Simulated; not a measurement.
## Wannier-function calculation, with input and output: Ga2AsN

- system: Ga2AsN (P-4m2, 4 atoms in the cell)
- method: maximally localised Wannier functions of PBE bands, plane waves, PAW, no spin polarisation

The structure was built on a prototype by a generator; it need not be a known phase. The geometry comes from this level: r2SCAN. It belongs to a series of runs on one base structure; here: anion s p. Figures and captions count atoms from 1; the log counts them from 0 in places.

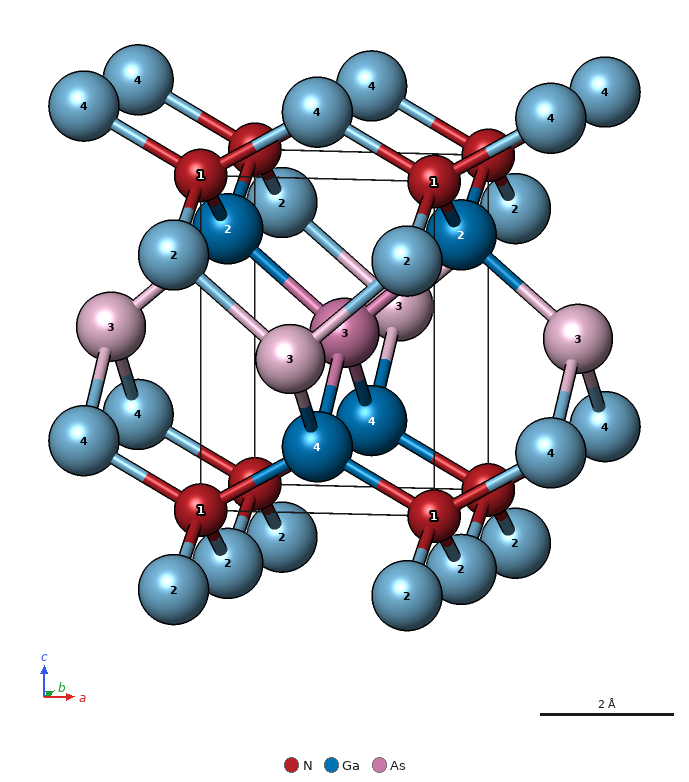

Fig. 1: The input geometry (ball-and-stick view of the cell of the calculation, seen slightly off an axis; neighbours outside the cell are drawn fainter; atoms are numbered from 1 in the order of the input). An atom can appear more than once, as a periodic image. Near neighbours in the periodic cell (some may lie outside the picture): N has 4 Ga at 2.06 Å; Ga has 2 As at 2.36 Å and 2 N at 2.06 Å; As has 4 Ga at 2.36 Å.

## Results in brief

| quantity | value |
| --- | --- |
| outcome | converged |
| space group (tolerance 0.01 Å) | P-4m2 (115) |
| electrons treated | 46 |
| free energy | −12806.4543 eV |
| total spread of the Wannier functions | 13.744 Å² |
| Fermi energy | 9.706 eV |
| band gap | none (metallic) |
| hardware | 4 threads of Arm Neoverse V1, 24 GiB of memory available, shared host |
| wall time | 4.9 s (CPU time 18 s) |
| peak memory | 0.4 GiB |

## Input
```yaml
crystal:
  lattice:
    - [3.6039325798, 0.0, 0.0]
    - [0.0, 3.6039325798, 0.0]
    - [0.0, 0.0, 5.06376931]
  atoms:
    - { symbol: "N", position: [0.0, 0.0, 0.0] }
    - { symbol: Ga, position: [0.0, 0.5, 0.8016276158] }
    - { symbol: As, position: [0.5, 0.5, 0.5] }
    - { symbol: Ga, position: [0.5, 0.0, 0.1983723842] }
kpoints:
  mp_grid: { grid: [6, 6, 4] }
  band_path:
    path:
      - [[0.0, 0.0, 0.0], [0.0, 0.5, 0.0], [0.5, 0.5, 1.126488332048e-32], [0.0, 0.0, 0.0], [2.640405003235e-49, 0.0, 0.5], [2.640405003235e-49, 0.5, 0.5], [0.5, 0.5, 0.5], [2.640405003235e-49, 0.0, 0.5]]
      - [[0.0, 0.5, 0.0], [2.640405003235e-49, 0.5, 0.5]]
      - [[0.5, 0.5, 1.126488332048e-32], [0.5, 0.5, 0.5]]
    npoints: 10
hamiltonian:
  xc: pbe
scf:
  occupations: { method: fermi_dirac, width: 0.02 }
  n_extra_bands: 6
output:
  forces: false
  stress: false
  eigenvalues: true
  wannier:
    kmesh: [4, 4, 2]
    projections:
      - { species: "N", l: s, shell: 2 }
      - { species: "N", l: p, shell: 2 }
      - { species: As, l: s, shell: 4 }
      - { species: As, l: p, shell: 4 }
    minimise: true
    write_hr: true
    conv_tol: 1.0e-08
    max_iter: 3000
  write_density: true
  write_potential: true
  elf: true
  volumetric_format: npy
```

## File wannier.win
```
! dft wannier90 interface
! projections by site (counted from 0) and shell: 0 2S, 0 2P, 2 4S, 2 4P
! states of the run's bands (counted from 1): 17-17, combinations of 16-24
! their least projectability: 0.3730
num_bands = 8
num_wann  = 8
num_iter  = 2000
conv_tol = 1e-8
conv_window = 5
guiding_centres = true
write_hr = true

begin unit_cell_cart
Ang
             3.6039325798                      0.0                      0.0
                      0.0             3.6039325798                      0.0
                      0.0                      0.0               5.06376931
end unit_cell_cart

begin atoms_frac
N                        0.0                      0.0                      0.0
Ga                       0.0                      0.5             0.8016276158
As                       0.5                      0.5                      0.5
Ga                       0.5                      0.0             0.1983723842
end atoms_frac

mp_grid = 4 4 2
```

Run as:
```bash
dft run input.yaml --threads 4 --pin off --max-ram 3686MiB --backend cpu --events-out ev --progress --plain --runs-dir out
```

## Output
```
scf.n_extra_bands = 6 over 23 filled bands (N_el = 46.0): the run solves 29 bands
Engine: dft, aarch64-unknown-linux-gnu
Pseudopotentials: kind: paw
Pseudopotential: N, paw, valence charge 5, recommended cutoff 420 eV (normal), N.paw
Pseudopotential: Ga, paw, valence charge 13, recommended cutoff 420 eV (normal), Ga.paw
Pseudopotential: As, paw, valence charge 15, recommended cutoff 420 eV (normal), As.paw
Functional definition: PBE
  parameter kappa = 0.804
  parameter beta = 0.06672455060314922
  exchange = pbe_x(kappa = kappa, mu = beta*pi^2/3)
  correlation = pbe_c(beta = beta)
Crystal: 4 atoms, lattice volume = 65.770 Å³
Basis set: ecut = 420 eV, 1273 PW (Γ)
Bands: 29, of which v1, the nominal top of the filled ones, is band 23 counted from 1 (22 counted from 0)
Symmetry: 8 space group operations
Space group: P-4m2 (ITA 115), of the structure as read, at distance tolerance 4.0e-5 Å
k-points: 30 of 144 (time reversal used)
Non-local potential: N, projectors of the file, l = 0: 2, l = 1: 2, l = 2: 1
Non-local potential: Ga, projectors of the file, l = 0: 2, l = 1: 2, l = 2: 3, l = 3: 1
Non-local potential: As, projectors of the file, l = 0: 2, l = 1: 2, l = 2: 3, l = 3: 1
PAW form: soft (Blöchl's): semilocal exchange-correlation on the pseudo side does not see the compensation charge
PAW one-centre angular grid: N, 110 points (default); XC on 64 Gauss nodes
PAW one-centre angular grid: Ga, 590 points (default); XC on 64 Gauss nodes
PAW one-centre angular grid: As, 590 points (default); XC on 64 Gauss nodes
Initial density: superposition of atomic densities (neutral atoms: chi_scale 0, normalization atom), corrected by the library's trained network
Initial wavefunctions: pseudopotential atomic-orbital guess
Functional: x = pbe(κ = 0.804, μ = 0.2195149727645171), c = pbe(β = 0.06672455060314922)
SCF iter   1: F=—  HF=-12806.459982 eV  |F-HF|=—  |Δ(HF+E_count)|=         —  Δρ=4.32e-3  dr2=2.67e-2  ethr=1.77e-3  ⟨swp⟩=6.0  Hψ=3788  notcnv=0
preconditioner: auto → Resta (q_TF=auto, 2.570 Å⁻¹)  ε∞=4.1  [insulator: Δε(μ)=0.213 eV  Ē_g=15.693 eV  σ=0.020 eV  W_gap=0.69  n_scr=20 (ndim 8)  ℏωp=27.5 eV  f_vac=0.023  D(μ)=0.54/eV (n_scr^D=0)  ε∞_Penn≈4.1]
SCF iter   2: F=—  HF=-12806.454953 eV  |F-HF|=—  |Δ(HF+E_count)|=   5.03e-3  Δρ=2.12e-3  dr2=3.18e-3  ethr=5.80e-5  ⟨swp⟩=2.1  Hψ=1288  notcnv=0  defer=46
preconditioner: auto → LDOS  [insulator: Δε(μ)=0.145 eV  Ē_g=15.698 eV  σ=0.020 eV  W_gap=0.74  n_scr=20 (ndim 8)  ℏωp=27.5 eV  f_vac=0.022  D(μ)=0.59/eV (n_scr^D=2)  ε∞_Penn≈4.1  β→1.0]
SCF iter   3: F=—  HF=-12806.454517 eV  |F-HF|=—  |Δ(HF+E_count)|=   4.36e-4  Δρ=1.30e-3  dr2=1.23e-3  ethr=6.92e-6  ⟨swp⟩=2.1  Hψ=1648  notcnv=0  defer=46
SCF iter   4: F=—  HF=-12806.454253 eV  |F-HF|=—  |Δ(HF+E_count)|=   2.64e-4  Δρ=1.87e-4  dr2=1.61e-5  ethr=2.67e-6  ⟨swp⟩=2.0  Hψ=1202  notcnv=0  defer=46
SCF iter   5: F=—  HF=-12806.454257 eV  |F-HF|=—  |Δ(HF+E_count)|=   3.50e-6  Δρ=3.49e-5  dr2=1.00e-6  ethr=3.51e-8  ⟨swp⟩=2.0  Hψ=1516  notcnv=0  defer=46
SCF iter   6: F=-12806.454256 eV  HF=-12806.454256 eV  |F-HF|=3.25e-8  |Δ(HF+E_count)|=   5.50e-7  Δρ=1.16e-5  dr2=7.45e-8  ethr=2.17e-10  ⟨swp⟩=7.9  Hψ=3334  notcnv=0
SCF 1 converged in 6 iterations: F = -12806.454256 eV  dr2 = 7.45e-8
  greatest PAW one-centre occupation: 0.999 electrons in one spin orbital (limit 2), on the As atom at site 2 (counted from 0), in its partial waves of l = 2
NSCF: frozen V_eff on 93 k-points
NSCF: frozen V_eff on 15 k-points
the Wannier pass solved 15 of the 32 points of its mesh, and has the states at the others by symmetry: states obtained by the crystal's operations at points that were solved too leave a residual of 2.05e-13 eV (read by the count's bands and the next), within 1.67e-5 eV
NSCF: frozen V_eff on 15 k-points
the Wannier pass solved 15 of the 32 points of its mesh, and has the states at the others by symmetry: states obtained by the crystal's operations at points that were solved too leave a residual of 2.33e-13 eV (read by the count's bands and the next), within 1.67e-5 eV
SCF converged after 6 iterations
Free energy (F): -12806.454256 eV
Harris-Foulkes:  -12806.454256 eV  (|F-HF|=3.25e-8)
Internal energy: -12806.453400 eV  (E = F + TS)
E sigma→0 (E₀):  -12806.453828 eV
Entropy (-TS):   -0.000857 eV (-0.214 meV/atom)
Fermi energy:    9.705993 eV
--- Per-component energies (eV) ---
  E_band       = -301.459694
  E_kinetic    = 464.626839
  E_local      = -5730.246759  (includes V_loc(G=0)·N_el)
  E_nonlocal   = 228.170827
  E_hartree    = 2811.692869
  E_xc         = -277.030894
  E_vxc        = -271.296294  (∫ρ·V_xc dr)
  E_paw        = -5943.928574  (= ΣΔE_a)
  E_vpaw       = -616.107893  (= ΣTr[D̂ρ^β])
  E_aug_tail   = -0.000162  (compensation charges beyond the density's cutoff)
  E_ewald      = -4359.737546
  E_smearing   = -0.000857  (= −TS)
  E_closure    = -0.000000  (closes the sum)
  Σ components = -12806.454256   (vs F -12806.454256, Δ=0.00e0)
--- Band table (eV; the first three rows and the last of 30) ---
  k-point 0: bands = ["-25.2664", "-25.2657", "-25.2657", "-25.2255", "-25.2100", "-6.3656", "-5.3635", "-5.3635", "-5.3316", "-5.2703", "-5.2372", "-5.2123", "-5.2123", "-5.1993", "-5.1398", "-4.9944", "-1.7101", "2.6608", "5.8184", "5.8184", "8.5679", "8.8841", "9.6855", "9.6855", "12.3305", "12.8234", "15.3244", "15.3330", "15.3330"]
  k-point 1: bands = ["-25.2664", "-25.2657", "-25.2657", "-25.2255", "-25.2100", "-6.3494", "-5.3542", "-5.3542", "-5.3538", "-5.2904", "-5.2415", "-5.2237", "-5.2237", "-5.1976", "-5.1414", "-4.7848", "-2.2192", "3.3519", "5.9591", "5.9591", "7.1435", "9.3216", "9.3216", "10.3206", "12.6419", "13.2647", "14.3963", "15.7072", "15.7072"]
  k-point 2: bands = ["-25.2664", "-25.2657", "-25.2657", "-25.2255", "-25.2100", "-6.3341", "-5.3761", "-5.3431", "-5.3431", "-5.2843", "-5.2511", "-5.2372", "-5.2372", "-5.1959", "-5.1431", "-4.5327", "-2.7297", "4.2015", "6.1236", "6.1236", "6.1606", "8.9587", "8.9587", "11.5401", "12.3657", "13.7360", "14.2228", "16.0761", "16.0761"]
  k-point 29: bands = ["-25.2669", "-25.2669", "-25.2634", "-25.2175", "-25.2126", "-6.1527", "-5.4874", "-5.3778", "-5.2773", "-5.2773", "-5.2105", "-5.2105", "-5.1676", "-5.1676", "-5.1637", "-3.5198", "-0.2173", "2.6921", "2.6921", "5.3265", "5.5047", "5.5047", "5.7553", "13.6246", "13.8432", "13.8432", "15.2091", "16.2115", "16.4588"]
Wannier search: line search 1 of at most 3000: gauge-dependent spread (as the search counts it) 4.0964195 Å², largest recent change 4.6e-1 Å² and fall left 5.9e-3 Å² against conv_tol 1.0e-8 Å², 0 stops escaped
```

## File rho_z.tsv
```
# z_ang	rho[e/angstrom^3]
# format = dft-planar-average/11
# lattice	3.603932580	0.000000000	0.000000000
# lattice	0.000000000	3.603932580	0.000000000
# lattice	0.000000000	0.000000000	5.063769310
# sites	4
# site	7	0.000000000	0.000000000	0.000000000
# site	31	0.000000000	1.801966290	4.059257319
# site	33	1.801966290	1.801966290	2.531884655
# site	31	1.801966290	0.000000000	1.004511991
0.000000	4.813990e-1
0.140660	4.755148e-1
0.281321	4.555938e-1
0.421981	4.398617e-1
0.562641	5.024202e-1
0.703301	7.456007e-1
0.843962	1.148939e0
0.984622	1.407401e0
1.125282	1.234490e0
1.265942	8.039910e-1
1.406603	4.668668e-1
1.547263	3.173055e-1
1.687923	2.783419e-1
1.828583	2.960878e-1
1.969244	3.807128e-1
2.109904	5.770137e-1
2.250564	8.965994e-1
2.391224	1.231896e0
2.531885	1.380017e0
2.672545	1.231896e0
2.813205	8.965994e-1
2.953865	5.770137e-1
3.094526	3.807128e-1
3.235186	2.960878e-1
3.375846	2.783419e-1
3.516506	3.173055e-1
3.657167	4.668668e-1
3.797827	8.039910e-1
3.938487	1.234490e0
4.079147	1.407401e0
4.219808	1.148939e0
4.360468	7.456007e-1
4.501128	5.024202e-1
4.641789	4.398617e-1
4.782449	4.555938e-1
4.923109	4.755148e-1
```

## File wannier.spreads.toml
```
omega_i_ang2 = 12.633894969050942
omega_d_ang2 = 0.010770961865070086
omega_od_ang2 = 1.0988439833781887
omega_total_ang2 = 13.7435099142942
least_projectability = 0.3730049910922727
b_vectors_match_mmn = true
n_iter = 25
converged = true
rejected_fitted_steps = 1

[[wannier]]
r = [-0.42696198192857315, 0.000000000548492114194846, 0.2687603750413402]
spread = 1.689551225133923

[[wannier]]
r = [-0.0000000010588386536911901, -0.42696198348174286, -0.2687603729970304]
spread = 1.6895512253396858

[[wannier]]
r = [-0.000000000665555748384876, 0.42696198258618623, -0.2687603746399367]
spread = 1.689551225578562

[[wannier]]
r = [0.42696198391213325, 0.0000000001679900561025027, 0.26876037258603785]
spread = 1.689551225777377

[[wannier]]
r = [1.8019662899772573, 1.1097310280234074, 1.9831477903447452]
spread = 1.7463262525353827

[[wannier]]
r = [2.494201551592007, 1.8019662900812583, 3.0806215200089526]
spread = 1.7463262527988448

[[wannier]]
r = [1.109731027999746, 1.8019662901219518, 3.080621519394603]
spread = 1.7463262531812678

[[wannier]]
r = [1.801966290026615, 2.494201551387222, 1.983147790168324]
spread = 1.7463262539493165

[[curvature_check]]
after_line_search = 10
omega_tilde_before_ang2 = 4.080674021940559
krylov_steps = 41
lowest_ritz_value_ang2 = -0.9092717322443143
residual_ang2 = 8.408556995024615e-10
settled = true
first_negative_step = 3
curvature_along_ang2 = -1.7151150944790916
angle_rad = 1.1367375861859497
omega_tilde_after_ang2 = 2.7291510645068744
outcome = "escaped"

[[curvature_check]]
after_line_search = 25
omega_tilde_before_ang2 = 1.1096149452432587
krylov_steps = 26
lowest_ritz_value_ang2 = 0.736025915622295
residual_ang2 = 9.777675070623977e-9
settled = true
outcome = "no-negative-curvature"
```

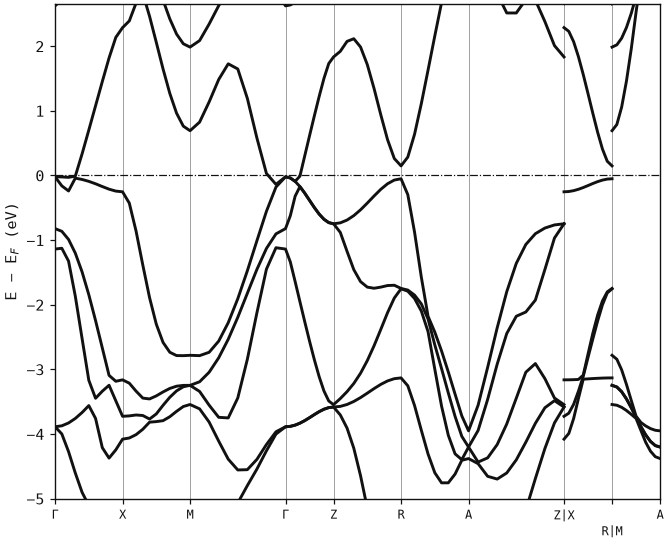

Fig. 2: Band structure along Γ–X–M–Γ–Z–R–A–Z|X–R|M–A, with energies from the Fermi level. Bands cross the Fermi level: a metal at this level of theory.

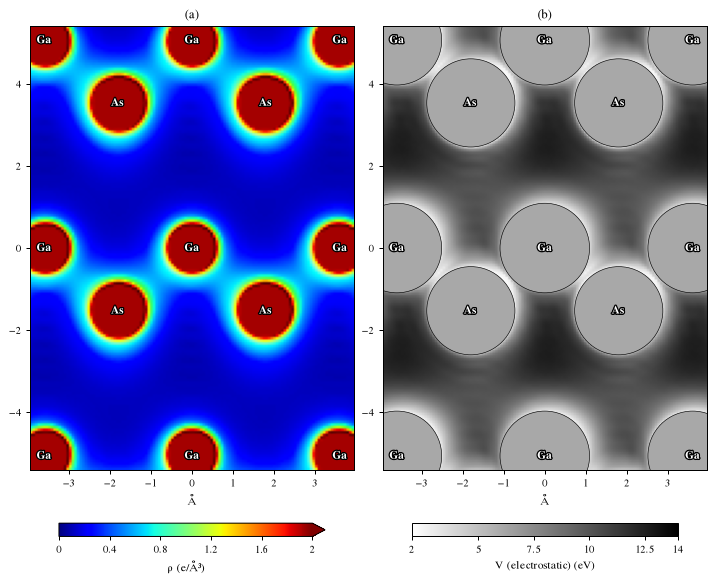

Fig. 3: (a) valence electron density; (b) electrostatic potential energy of an electron on the (010) plane of the conventional cell. Grey discs, where drawn, cover atomic cores. Ga–As (2.36 Å): the density is about 0.57 e/Å³ at the midpoint. Away from the nuclei the density in this plane falls to 0.02 e/Å³ at its lowest. Outside the cores the potential energy rises away from the atoms and is highest about 2.1 Å from the nearest atoms; outside the discs it spans about 11 eV, and its zero is arbitrary. Core electrons are frozen (PAW), so the fields are smoothed inside the atomic spheres.

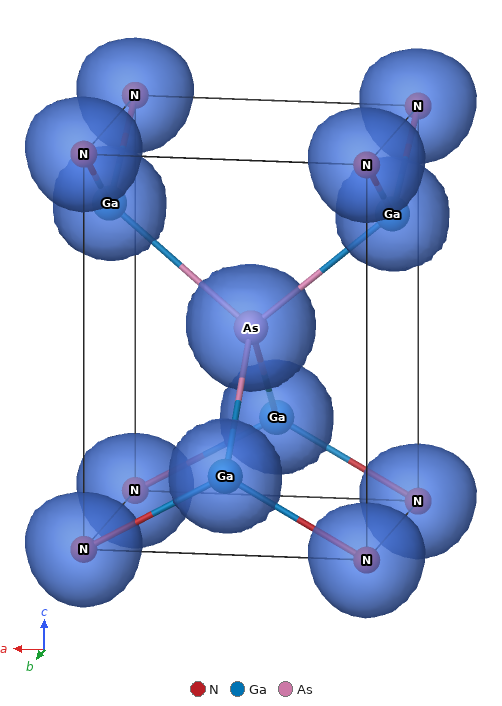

Fig. 4: Isosurface of the valence charge density (pseudo) at 1 e/Å³ (blue), seen at an oblique angle. Sticks mark near contacts. The outline is the cell set on symmetry axes. At this value the density breaks into separate islands; it holds about 70 % of the electrons treated as valence (semicore included). It is pinched off along the Ga–N (2.06 Å) and Ga–As (2.36 Å) contacts. On the grid the lowest density along these lines, outside the cores, is 0.58 e/Å³ (Ga–N, 2.06 Å) and 0.55 e/Å³ (Ga–As, 2.36 Å).
